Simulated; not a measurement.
TbTe

```cif
data_structure
_symmetry_space_group_name_H-M 'P 1'
_symmetry_Int_Tables_number 1
_cell_length_a 6.1100
_cell_length_b 6.1100
_cell_length_c 6.1100
_cell_angle_alpha 90.000
_cell_angle_beta 90.000
_cell_angle_gamma 90.000
_cell_volume 228.10
loop_
_atom_site_label
_atom_site_type_symbol
_atom_site_fract_x
_atom_site_fract_y
_atom_site_fract_z
_atom_site_occupancy
Tb1 Tb 0.50000 0.00000 0.00000 1
Tb2 Tb 0.00000 0.50000 0.00000 1
Tb3 Tb 0.00000 0.00000 0.50000 1
Tb4 Tb 0.50000 0.50000 0.50000 1
Te1 Te 0.00000 0.00000 0.00000 1
Te2 Te 0.50000 0.50000 0.00000 1
Te3 Te 0.50000 0.00000 0.50000 1
Te4 Te 0.00000 0.50000 0.50000 1
```

Space group Fm-3m; started from the rocksalt prototype; computed pressure about 3 GPa in this cell; the SCF solution may not be the lowest one; Hubbard U of 7 eV on Tb f only; spin-polarised.

The calculation used DFT PBE+U, scalar-relativistic, plane waves, PAW.

Core electrons are frozen (PAW), and the valence fields are smoothed inside the atomic spheres.

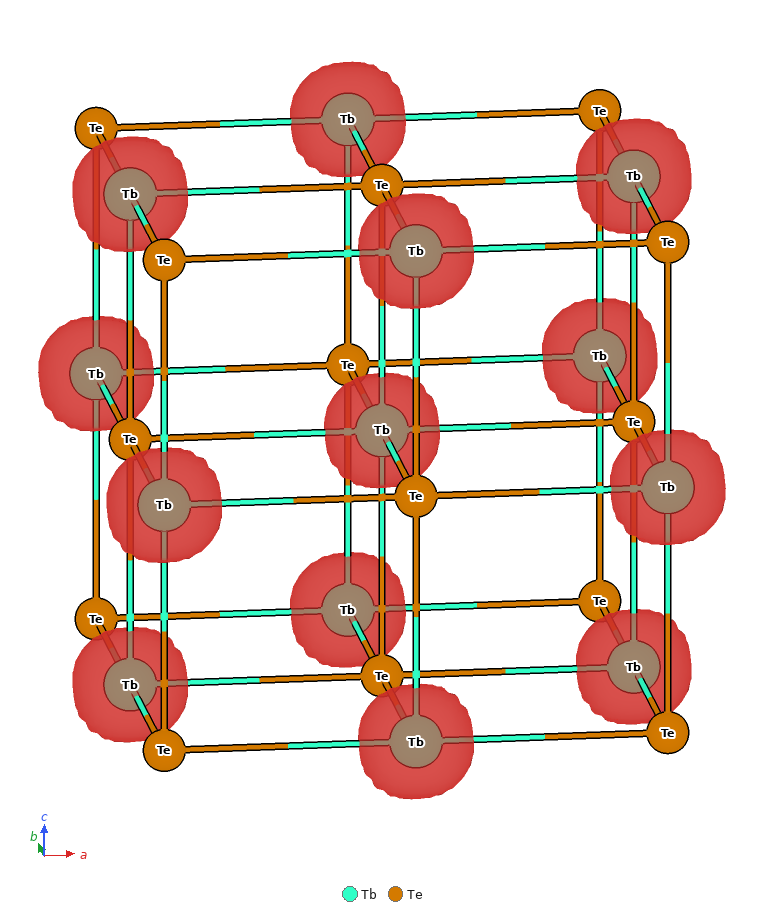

Figure 1. Isosurface of the magnetisation density (up minus down) at +0.8 e/Å³ (red), seen at an oblique angle. Sticks mark near contacts.

> Describe the spin distribution.

The spin density sits on Tb: +6.1 μB (×4) in one cell of 8 atoms: parallel moments, as they must be, since the calculation's own cell holds one magnetic site. The cell of the calculation (2 atoms) carries 6.3 μB of net spin moment.

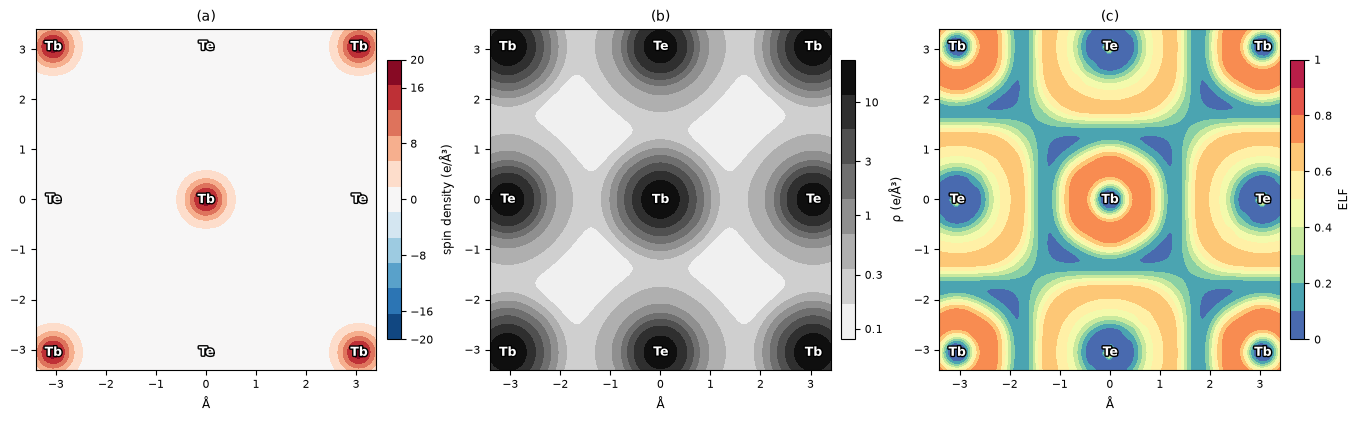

Figure 2. (a) spin density (up minus down); (b) valence pseudo-density; (c) ELF on the (010) plane of the conventional cell.

> Interpret the plot.

The section cuts through Tb and Te sites. Tb–Te (3.06 Å): ρ is about 0.23 e/Å³ halfway; the ELF is about 0.30 at the midpoint and 0.10 at its lowest between the atoms. Between the atoms the lowest density in this plane is 0.08 e/Å³. The features right at Tb lie inside the PAW spheres, where the map follows smoothed inner orbitals and isn't to be read closely.

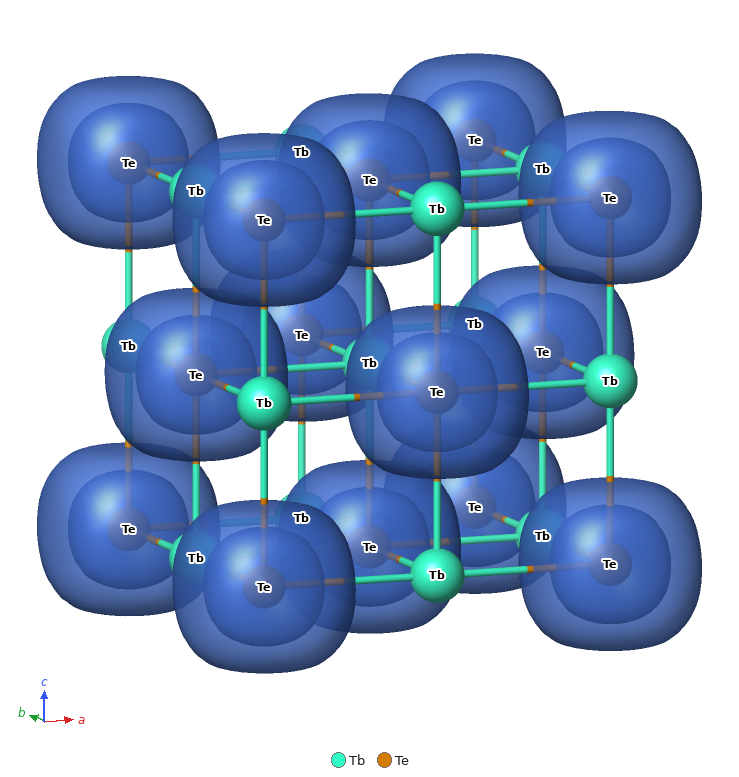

Figure 3. Isosurface of the ELF at 0.55 (blue), seen slightly off an axis. Core shells and regions of very low density are left out. Sticks mark near contacts.

> Where are the electrons localised?

The ELF exceeds this value in four regions wrapped around Te (the valence shell of each), counted in one cell of 8 atoms. Regions shared between cells count once.

Time and hardware: the PBE+U single point behind this (2 atoms in its input) took 33 s of wall time on 4 threads of Arm Neoverse V1, with a peak memory of 1.8 GiB. The command was `dft run input.yaml --threads 4 --pin off --max-ram 9216MiB --backend cpu --events-out ev --progress --plain --runs-dir out`. The host was shared, and the program was a development build.
